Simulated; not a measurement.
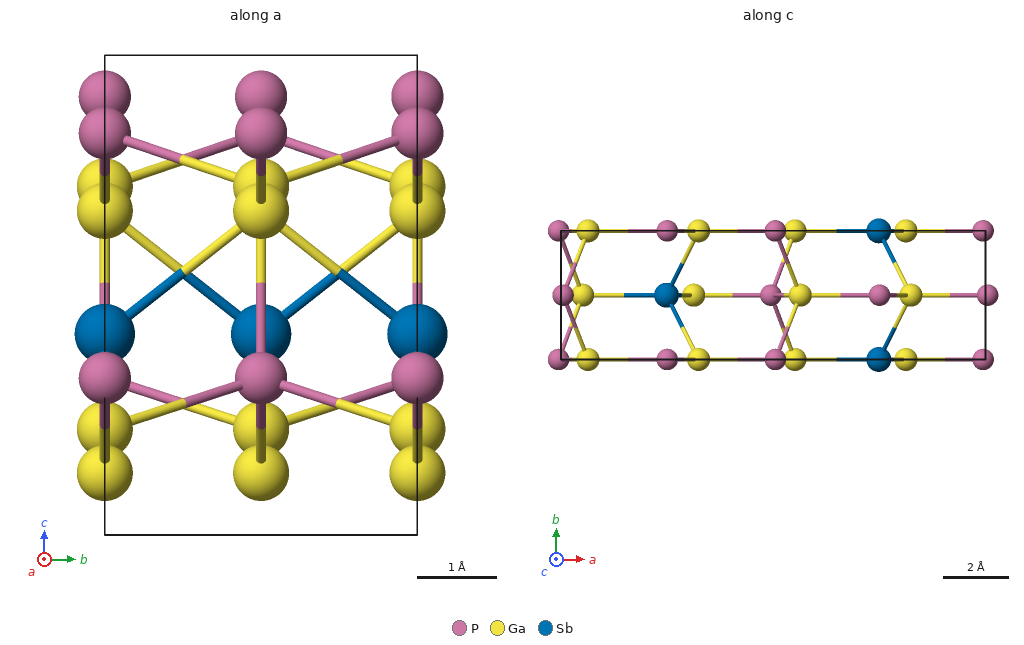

The figure gives a ball-and-stick picture of the atoms, viewed along the a axis and along the c axis. The conventional unit cell is drawn as a box.

Ga$_{4}$SbP$_{3}$, space group Cm (No. 8), a = 14.76 Å, b = 3.96 Å, c = 6.86 Å, α = 90.00°, β = 117.60°, γ = 90.00°.

Computational set-up: unnamed code, difference of finished runs, DFT, HSE06, plane waves, PAW, plane waves to 420 eV.

**How large a gap does the method give, if there is one?**

A semiconductor at this level, with a gap of 0.92 eV.

It derives from a structure type filled with these elements by a generator (whether the compound takes this form wasn't checked). Earlier steps of the study, as a rule a relaxation of our own, may have changed the cell and positions, so they can lie some per cent off the listed ones. An electronic-structure calculation with the program was run on it.
